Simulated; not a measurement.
# C2H4OS (thioacetic acid) at RPA@PBE0/def2-SVP

What is the energy change on altering one bond length of C2H4OS (thioacetic acid) at RPA@PBE0/def2-SVP? 

The calculation is run with an electronic-structure code.

77 further runs of the same task are left out: 77 set aside as unsound or not needed.

### 1 The system as given

C2H4OS: 8 atoms, total charge 0, spin state singlet. SMILES: `CC(=O)S`. The coordinates come from a PBE0-D4/def2-TZVP relaxation. This is one conformer, not always the lowest.

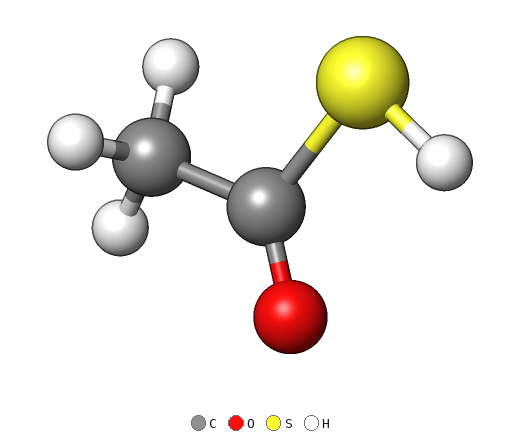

Viewed from a chosen angle; carbon grey, oxygen red, sulfur yellow, hydrogen white.

### 2 A single-point energy at RPA@PBE0/def2-SVP

File in.yaml:

```yaml
crystal:
  periodic: [false, false, false]
  atoms:
    - {symbol: C, position_ang: [0.009370, 1.055190, -0.001860]}
    - {symbol: C, position_ang: [0.278630, -0.411990, -0.177640]}
    - {symbol: O, position_ang: [1.155120, -0.860900, -0.857880]}
    - {symbol: S, position_ang: [-0.880520, -1.440710, 0.717560]}
    - {symbol: H, position_ang: [0.927940, 1.610960, -0.185020]}
    - {symbol: H, position_ang: [-0.384160, 1.280630, 0.989940]}
    - {symbol: H, position_ang: [-0.737970, 1.359090, -0.739990]}
    - {symbol: H, position_ang: [-0.368420, -2.592290, 0.254890]}
basis:
  gaussian: {orbitals: def2-SVP}
magnetization: {spin_polarized: false}
hamiltonian: {xc: pbe0}
correlation: {method: rpa, frozen_orbitals: {C: 1, H: 0, O: 1, S: 5}}
accuracy: high
```

The run is started by

```bash
$ dft run in.yaml --threads 1 --pin off --max-ram 3480MiB --events-out events.jsonl --progress --plain --runs-dir runs
```

What it wrote:

```text
Warning: RAYON_NUM_THREADS=1 ignored (pool sized by the plan → 1); use --threads N
Functional definition: PBE0
  name "PBE0"
  parameter a = 0.25
  parameter kappa = 0.804
  parameter beta = 0.06672455060314922
  exchange = (1 - a)*pbe_x(kappa = kappa, mu = beta*pi^2/3) + a*exact_x
  correlation = pbe_c(beta = beta)
1856 factors; integrals over basis functions are off by at most 3.8e-9 eV
mean field evaluation 1: about -15001.0718 eV, gradient 5.0e1 eV
mean field evaluation 2: about -15001.3234 eV, gradient 5.0e1 eV
mean field evaluation 4: about -15005.9793 eV, gradient 1.8e1 eV
mean field evaluation 8: about -15006.7185 eV, gradient 4.0e-1 eV
mean field evaluation 16: about -15006.7258 eV, gradient 5.7e-5 eV
mean field -15006.72581888 eV, -551.4870019197 hartree, gradient 9.8e-8 eV, S^2 0.000000; 0 other end points of the search recorded, 0 dependent functions left out
8 core orbitals not correlated: weight in the atoms' cores, before any rotation towards them, 1.000 or more for the frozen orbitals, at most 0.000 for the correlated occupied ones
reference -14971.60693788 eV, -550.1964068474 hartree; 12, 12 occupied and 60, 60 virtual orbitals, 1856 factors
Total energy: -14994.73677932 eV, -551.0464128423 hartree
```

Wall time 11 s (1 thread of Intel Xeon Platinum 8259CL at 2.50GHz (Skylake/Cascade Lake), shared host); peak memory 0.29 GiB.

### 3 The distorted shape

File molecule.yaml:

```yaml
crystal:
  periodic: [false, false, false]
  atoms:
    - {symbol: C, position_ang: [-0.071407, 1.495339, 0.050873]}
    - {symbol: C, position_ang: [0.278630, -0.411990, -0.177640]}
    - {symbol: O, position_ang: [1.155120, -0.860900, -0.857880]}
    - {symbol: S, position_ang: [-0.880520, -1.440710, 0.717560]}
    - {symbol: H, position_ang: [0.847163, 2.051109, -0.132287]}
    - {symbol: H, position_ang: [-0.464937, 1.720779, 1.042673]}
    - {symbol: H, position_ang: [-0.818747, 1.799239, -0.687257]}
    - {symbol: H, position_ang: [-0.368420, -2.592290, 0.254890]}
basis:
  gaussian:
    orbitals: def2-SVP
hamiltonian:
  xc: pbe0
correlation:
  method: rpa
  frozen_orbitals: {C: 1, H: 0, O: 1, S: 5}
accuracy: high
```

The run is started by

```bash
$ dft run molecule.yaml --threads 1 --pin off --max-ram 3480MiB --events-out events.jsonl --progress --plain --runs-dir runs
```

What it wrote:

```text
Warning: RAYON_NUM_THREADS=1 ignored (pool sized by the plan → 1); use --threads N
[... 7 set-up lines as earlier in the session ...]
1829 factors; integrals over basis functions are off by at most 4.0e-9 eV
mean field evaluation 1: about -14999.6628 eV, gradient 5.0e1 eV
mean field evaluation 2: about -14999.9028 eV, gradient 5.0e1 eV
mean field evaluation 4: about -15004.7161 eV, gradient 1.7e1 eV
mean field evaluation 8: about -15005.3607 eV, gradient 1.5e0 eV
mean field evaluation 16: about -15005.3665 eV, gradient 2.4e-4 eV
mean field -15005.36652300 eV, -551.4370487174 hartree, gradient 6.2e-8 eV, S^2 0.000000; 0 other end points of the search recorded, 0 dependent functions left out
8 core orbitals not correlated: weight in the atoms' cores, before any rotation towards them, 1.000 or more for the frozen orbitals, at most 0.000 for the correlated occupied ones
reference -14970.03124293 eV, -550.1385011260 hartree; 12, 12 occupied and 60, 60 virtual orbitals, 1829 factors
Total energy: -14993.46602150 eV, -550.9997133540 hartree
```

Run time: 11 s. Hardware: 1 thread of Intel Xeon Platinum 8259CL at 2.50GHz (Skylake/Cascade Lake), shared host; peak memory 0.29 GiB.

### 4 Summary of results

At RPA@PBE0/def2-SVP, 8 core orbitals frozen:

```
                                                         quantity          value
                                        first shape: total energy  -551.04641 Eh
                    first shape: RPA correlation energy (valence)     -850.0 mEh
                                    distorted shape: total energy  -550.99971 Eh
                distorted shape: RPA correlation energy (valence)     -861.2 mEh
energy change with the C1–C2 bond stretched from 1.502 to 1.953 Å       1.271 eV
```

What this shows: With the C1–C2 bond stretched from 1.502 to 1.953 Å the energy rises by 1.27 eV (123 kJ/mol). The first shape isn't relaxed at this level, so the change isn't measured from a minimum.
